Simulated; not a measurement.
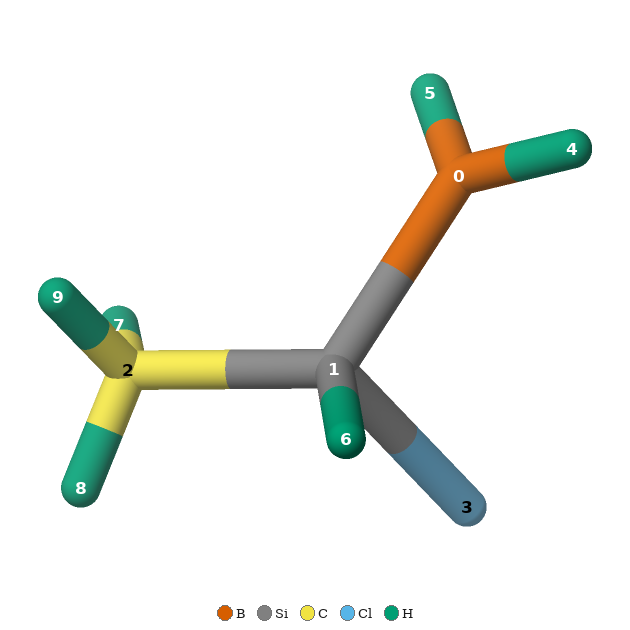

Starting geometry of the run. Atoms are numbered from 0, in the order of the input.

The calculation was set up as follows.

```yaml
crystal:
  periodic: [false, false, false]
  atoms:
    - {symbol: B, position_ang: [-0.977171, 1.488576, -0.506114]}
    - {symbol: Si, position_ang: [0.198242, -0.127511, -0.585934]}
    - {symbol: C, position_ang: [0.802317, -0.852972, 1.017925]}
    - {symbol: Cl, position_ang: [-1.269265, -1.374563, -1.394844]}
    - {symbol: H, position_ang: [-1.087016, 2.222437, -1.442395]}
    - {symbol: H, position_ang: [-1.687639, 1.667740, 0.439192]}
    - {symbol: H, position_ang: [1.310107, -0.081157, -1.571921]}
    - {symbol: H, position_ang: [-0.018240, -0.952112, 1.731214]}
    - {symbol: H, position_ang: [1.246873, -1.837456, 0.856762]}
    - {symbol: H, position_ang: [1.564893, -0.204084, 1.459114]}
basis:
  gaussian: {orbitals: def2-SVP}
magnetization: {spin_polarized: true, initial_magnetization: 0}
hamiltonian: {xc: {name: r2SCAN}, dispersion: d3bj}
md: {timestep: 2 fs, n_steps: 30, ensemble: nvt_langevin, temperature: 1000, initial_velocities: maxwell_boltzmann, friction: 0.01, seed: 921}
```

Command:

```sh
dft run in.yaml --threads 2 --pin off --events-out ev --progress --plain --max-ram 4352MiB
```

Result (its end):

```
mean field -22200.49149702 eV, -815.8530144819 hartree, gradient 7.5e-6 eV, S^2 0.000000; 1 other end points of the search recorded, 0 dependent functions left out
the calculation of the forces begins
reference -22200.49150809 eV, -815.8530148887 hartree; 24, 24 occupied and 70, 70 virtual orbitals, 1051 factors
md step    30: t =    60.00 fs  T =   625.8 K  F+E_penalty+E_count = -22200.55431826 eV  E_kin = 0.808912 eV  (33 SCF iters, 3 dispersion substeps)
Total energy: -22200.55432933 eV, -815.8553235266 hartree
Atom 0 at    -0.777790     1.656928    -0.232708 Å, force     0.348120    -1.562689     0.136986 eV/Å
Atom 1 at     0.028689    -0.201835    -0.613210 Å, force    -0.334699     1.211667    -0.543328 eV/Å
Atom 2 at     0.687744    -1.075258     0.799783 Å, force    -1.364224    -0.108458     4.028194 eV/Å
Atom 3 at    -1.256778    -1.540564    -1.524454 Å, force    -0.304106    -0.046324    -0.679189 eV/Å
Atom 4 at    -1.040504     2.344429    -1.140347 Å, force    -0.328120     0.644147    -0.659088 eV/Å
Atom 5 at    -0.861754     2.041000     0.888380 Å, force    -0.054885     0.324948     0.410196 eV/Å
Atom 6 at     1.257650     0.174549    -1.347655 Å, force     0.155849    -0.002044    -0.774178 eV/Å
Atom 7 at    -0.128097    -1.657583     1.336724 Å, force     0.284293     0.404866    -0.732926 eV/Å
Atom 8 at     1.450844    -1.885472     0.670661 Å, force     0.263853     1.246105     0.286045 eV/Å
Atom 9 at     0.714091    -0.171096     1.610752 Å, force     1.333920    -2.112218    -1.472712 eV/Å
Dipole moment:     0.099763     0.154949     0.261136 e Å
```

Self-consistency was reached.

Run time: the run behind this (10 atoms in its input) took 2.7 min (wall time) on 2 threads of Arm Neoverse V2. The host was shared, so the time is rough. The program was a development build.
